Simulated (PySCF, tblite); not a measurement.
**C₆H₁₃BNP: geometry, infrared bands and NMR shifts**

Wanted: the infrared bands and NMR shifts of C₆H₁₃BNP (`C=C(C)/C=C(/C)B(N)P`), by calculation.

Programs: tblite 0.8.0 and PySCF 2.14.0, with density-fitted response routines of our own. Each step states its level of theory. These are calculated values for one molecule in the gas phase, unless marked as measured. Atoms are numbered from 0 throughout.

## (1) The molecule as given

22 atoms, charge 0, multiplicity 1; geometry from: force field or distance geometry start.

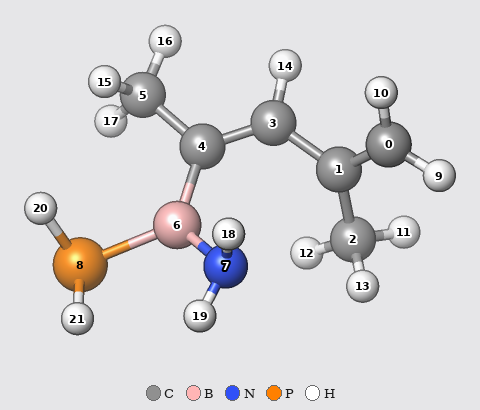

As it starts; carbon grey, boron pink, nitrogen blue, phosphorus orange, hydrogen white, atoms numbered.

## (2) Relaxing the molecule with GFN2-xTB

Job settings and geometry (Å):

```
{"job": {"kind": "relax", "xc": "GFN2-xTB", "basis": "xTB"}, "charge": 0, "multiplicity": 1}
C     -2.592300     1.288500    -0.110900
C     -1.742600     0.369100     0.298800
C     -2.118600    -1.090500     0.262600
C     -0.485700     0.796700     0.962300
C      0.748600     0.334100     0.674600
C      1.908600     0.757900     1.522500
B      1.070200    -0.552900    -0.616300
N      0.130300    -0.545800    -1.807200
P      2.743000    -1.552100    -0.708900
H     -3.556400     1.006800    -0.539300
H     -2.369300     2.344300    -0.033300
H     -3.021200    -1.259200     0.903700
H     -1.312500    -1.735400     0.639300
H     -2.370100    -1.381300    -0.785700
H     -0.600400     1.516700     1.776800
H      2.621700     1.362500     0.933600
H      1.598000     1.374300     2.399900
H      2.436300    -0.142800     1.919300
H      0.134500     0.420000    -2.199600
H      0.509300    -1.182400    -2.542200
H      3.554300    -0.347500    -0.806700
H      2.703800    -1.761800    -2.144100
```

Command:

```bash
$ OMP_NUM_THREADS=1 python probes_run.py task.json out
```

One launch serves the whole session: the jobs run in the order shown.

The program printed:

```text
step      E/eV     max force
  0    -709.51736    2.768
  1    -709.76069    1.968
  2    -709.90587    1.463
  3    -709.96947    0.942
  4    -710.06746    0.765
  5    -710.12525    0.759
  6    -710.18102    0.897
  7    -710.23300    0.585
  8    -710.26413    0.405
  9    -710.28148    0.440
 10    -710.30134    0.612
 11    -710.32345    0.553
 12    -710.35805    0.506
 13    -710.39086    0.412
 14    -710.40200    0.346
 15    -710.42214    0.389
 16    -710.43444    0.312
 17    -710.44369    0.233
 18    -710.44816    0.133
 19    -710.45073    0.130
 20    -710.45311    0.147
 21    -710.45515    0.082
 22    -710.45616    0.053
 23    -710.45698    0.067
 24    -710.45794    0.088
 25    -710.45897    0.085
 26    -710.45993    0.080
 27    -710.46086    0.059
 28    -710.46191    0.087
 29    -710.46311    0.098
 30    -710.46421    0.079
 31    -710.46504    0.070
 32    -710.46575    0.075
 33    -710.46655    0.082
 34    -710.46763    0.099
 35    -710.46914    0.122
 36    -710.47109    0.121
 37    -710.47320    0.127
 38    -710.47501    0.099
 39    -710.47628    0.079
 40    -710.47715    0.066
 41    -710.47786    0.053
 42    -710.47855    0.063
 43    -710.47929    0.071
 44    -710.48009    0.072
 45    -710.48089    0.072
 46    -710.48154    0.067
 47    -710.48202    0.056
 48    -710.48245    0.053
 49    -710.48295    0.054
 50    -710.48355    0.054
 51    -710.48419    0.057
 52    -710.48483    0.061
 53    -710.48557    0.058
 54    -710.48644    0.072
 55    -710.48730    0.096
 56    -710.48787    0.092
 57    -710.48871    0.079
 58    -710.48975    0.065
 59    -710.49079    0.061
 60    -710.49192    0.066
 61    -710.49278    0.075
 62    -710.49351    0.076
 63    -710.49440    0.068
 64    -710.49540    0.080
 65    -710.49650    0.072
 66    -710.49760    0.098
 67    -710.49741    0.165
 68    -710.49920    0.073
 69    -710.49993    0.068
 70    -710.50175    0.074
 71    -710.50230    0.059
 72    -710.50347    0.054
 73    -710.50404    0.048
 74    -710.50476    0.061
 75    -710.50552    0.079
 76    -710.50655    0.091
 77    -710.50809    0.088
 78    -710.50955    0.074
 79    -710.51037    0.056
 80    -710.51093    0.074
 81    -710.51158    0.051
 82    -710.51230    0.044
 83    -710.51285    0.041
 84    -710.51305    0.041
 85    -710.51325    0.036
 86    -710.51342    0.034
 87    -710.51359    0.029
 88    -710.51374    0.040
 89    -710.51390    0.031
 90    -710.51409    0.029
 91    -710.51432    0.031
 92    -710.51449    0.025
 93    -710.51463    0.025
 94    -710.51477    0.024
 95    -710.51497    0.035
 96    -710.51518    0.037
 97    -710.51545    0.032
 98    -710.51566    0.030
 99    -710.51590    0.031
100    -710.51605    0.028
101    -710.51620    0.022
102    -710.51627    0.022
103    -710.51633    0.021
104    -710.51639    0.019
105    -710.51647    0.016
106    -710.51655    0.017
107    -710.51662    0.017
108    -710.51668    0.018
109    -710.51675    0.020
110    -710.51686    0.020
111    -710.51700    0.027
112    -710.51716    0.035
113    -710.51731    0.029
114    -710.51742    0.031
115    -710.51750    0.019
116    -710.51757    0.023
117    -710.51764    0.022
118    -710.51772    0.025
119    -710.51781    0.026
120    -710.51791    0.027
121    -710.51799    0.022
122    -710.51806    0.021
123    -710.51816    0.022
124    -710.51832    0.026
125    -710.51850    0.027
126    -710.51863    0.018
127    -710.51869    0.016
128    -710.51873    0.015
129    -710.51878    0.013
130    -710.51884    0.018
131    -710.51891    0.017
132    -710.51899    0.017
133    -710.51907    0.017
134    -710.51917    0.020
135    -710.51928    0.024
136    -710.51939    0.022
137    -710.51948    0.020
138    -710.51957    0.022
139    -710.51966    0.019
140    -710.51973    0.016
141    -710.51978    0.013
142    -710.51981    0.015
143    -710.51984    0.013
144    -710.51989    0.018
145    -710.51994    0.017
146    -710.52000    0.016
147    -710.52006    0.016
148    -710.52014    0.023
149    -710.52026    0.029
150    -710.52041    0.028
151    -710.52056    0.031
152    -710.52070    0.030
153    -710.52079    0.024
154    -710.52085    0.018
155    -710.52090    0.015
156    -710.52093    0.011
157    -710.52097    0.016
158    -710.52102    0.019
159    -710.52109    0.024
160    -710.52118    0.023
161    -710.52129    0.030
162    -710.52142    0.039
163    -710.52157    0.038
164    -710.52172    0.034
165    -710.52183    0.025
166    -710.52191    0.023
167    -710.52196    0.018
168    -710.52201    0.016
169    -710.52205    0.013
170    -710.52210    0.016
171    -710.52214    0.016
172    -710.52218    0.016
173    -710.52223    0.015
174    -710.52230    0.021
175    -710.52241    0.029
176    -710.52254    0.029
177    -710.52266    0.028
178    -710.52276    0.030
179    -710.52285    0.024
180    -710.52294    0.027
181    -710.52304    0.022
182    -710.52312    0.015
183    -710.52318    0.014
184    -710.52322    0.015
185    -710.52325    0.014
186    -710.52329    0.014
187    -710.52333    0.014
188    -710.52337    0.016
189    -710.52342    0.020
190    -710.52347    0.017
191    -710.52356    0.018
192    -710.52363    0.024
193    -710.52371    0.018
194    -710.52377    0.024
195    -710.52382    0.028
196    -710.52393    0.022
197    -710.52403    0.020
198    -710.52418    0.023
199    -710.52425    0.033
200    -710.52440    0.030
201    -710.52457    0.028
202    -710.52499    0.048
203    -710.52516    0.048
204    -710.52546    0.042
205    -710.52534    0.114
206    -710.52608    0.052
207    -710.52624    0.056
208    -710.52662    0.042
209    -710.52696    0.066
210    -710.52728    0.065
211    -710.52779    0.029
212    -710.52777    0.106
213    -710.52835    0.033
214    -710.52863    0.036
215    -710.52933    0.062
216    -710.52971    0.045
217    -710.53047    0.053
218    -710.53192    0.169
219    -710.53287    0.208
220    -710.53563    0.139
221    -710.53717    0.313
222    -710.53810    0.253
223    -710.54248    0.124
224    -710.54483    0.283
225    -710.54665    0.268
226    -710.55274    0.091
227    -710.55299    0.411
228    -710.56022    0.105
229    -710.56409    0.125
230    -710.56255    0.510
231    -710.57075    0.087
232    -710.57306    0.137
233    -710.57593    0.217
234    -710.57817    0.119
235    -710.58029    0.084
236    -710.58280    0.161
237    -710.58464    0.109
238    -710.58614    0.088
239    -710.58808    0.063
240    -710.58871    0.089
241    -710.58953    0.070
242    -710.59047    0.067
243    -710.59099    0.084
244    -710.59152    0.068
245    -710.59197    0.050
246    -710.59225    0.045
247    -710.59243    0.041
248    -710.59263    0.032
249    -710.59294    0.042
250    -710.59328    0.050
251    -710.59364    0.062
252    -710.59404    0.062
253    -710.59461    0.057
254    -710.59518    0.065
255    -710.59586    0.069
256    -710.59636    0.078
257    -710.59674    0.069
258    -710.59714    0.055
259    -710.59765    0.057
260    -710.59802    0.047
261    -710.59844    0.050
262    -710.59873    0.045
263    -710.59916    0.043
264    -710.59959    0.055
265    -710.60006    0.059
266    -710.60062    0.065
267    -710.60126    0.060
268    -710.60186    0.070
269    -710.60250    0.067
270    -710.60303    0.063
271    -710.60328    0.042
272    -710.60356    0.031
273    -710.60371    0.024
274    -710.60382    0.019
275    -710.60390    0.017
276    -710.60396    0.010
277    -710.60398    0.007
```

It took 4.3 s on 1 thread of Arm Neoverse N1, shared host; peak memory 0.18 GiB.

Along the way: (not every step is listed)

```csv
step,energy from step 0 (eV),largest force (eV/Å)
0,0.0000,2.7682
1,-0.2433,1.9684
2,-0.3885,1.4628
3,-0.4521,0.9424
4,-0.5501,0.7646
5,-0.6079,0.7588
6,-0.6637,0.8973
7,-0.7156,0.5851
8,-0.7468,0.4052
34,-0.9503,0.0990
60,-0.9746,0.0661
86,-0.9961,0.0338
112,-0.9998,0.0351
138,-1.0022,0.0217
164,-1.0044,0.0345
190,-1.0061,0.0170
216,-1.0123,0.0455
242,-1.0731,0.0672
268,-1.0845,0.0697
272,-1.0862,0.0310
273,-1.0863,0.0239
274,-1.0865,0.0194
275,-1.0865,0.0169
276,-1.0866,0.0100
277,-1.0866,0.0073
```

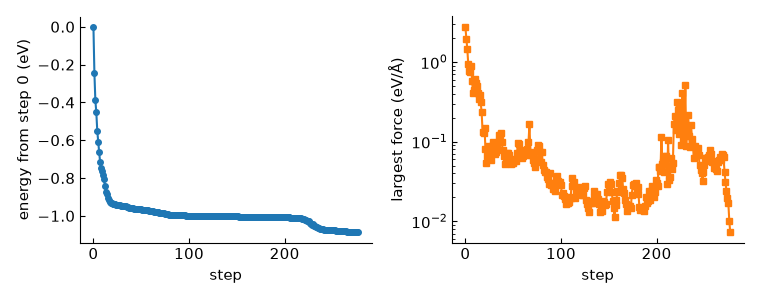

Energy and force, step by step.

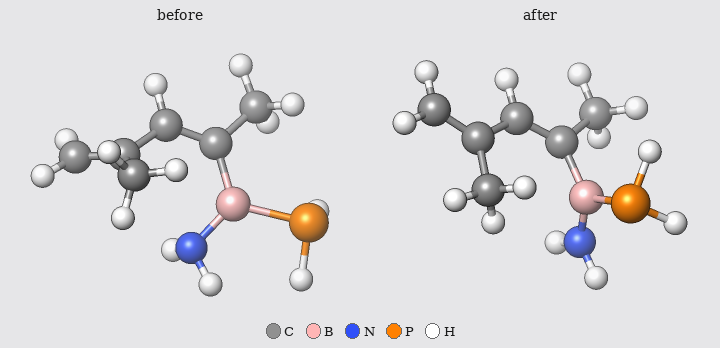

The geometry before (left) and after (right).

Close pairs (by a distance rule), those that changed most:

```csv
bond,before (Å),after (Å),change (Å)
B6–N7,1.517,1.383,-0.134
P8–H20,1.456,1.385,-0.071
P8–H21,1.451,1.386,-0.065
N7–H19,1.044,1.008,-0.036
N7–H18,1.042,1.007,-0.035
C1–C3,1.484,1.453,-0.031
C2–H11,1.120,1.090,-0.030
C2–H13,1.117,1.087,-0.029
```

The next job starts from the end point, and lists it.

(Part 1 of 2 ends here.)
